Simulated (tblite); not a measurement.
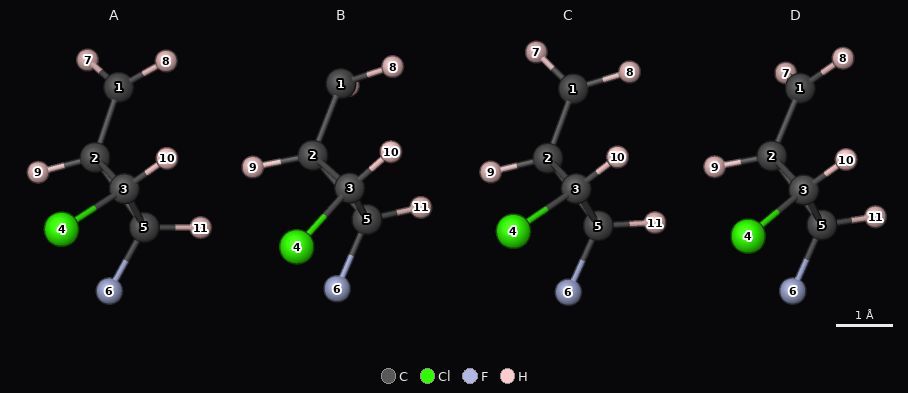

4 geometries from one relaxation of C$_{4}$H$_{5}$ClF (multiplicity 2), in shuffled order. The picture is a ball-and-stick view, seen from a free direction.

Method: tblite 0.8.0, GFN2-xTB geometry optimisation, gas phase. 

> Put them in the order of the run, from the start to the converged end.

B, D, A, C. They are steps 0, 11, 25, 56, at +0.655 eV, +0.166 eV, +0.042 eV relative to the last. Over 56 geometry steps the energy falls by 0.655 eV. The largest move after the best rigid fit is that of H7, 1.08 Å. Largest moves by element: H 1.08 Å, Cl 0.34 Å, C 0.20 Å, F 0.10 Å. Some distances before and after: C1–C2 1.508 → 1.427 Å, C1–H8 1.117 → 1.072 Å, C1–H7 1.111 → 1.070 Å, C3–Cl4 1.785 → 1.747 Å. Bond angles that change, for instance: C2–C1–H8 109.7° → 120.5°, C1–C2–C5 113.9° → 121.9°, C2–C1–H7 113.0° → 120.5°. The run took 0.41 s on 1 thread of Intel(R) Xeon(R) Platinum 8259CL CPU @ 2.50GHz (shared host).
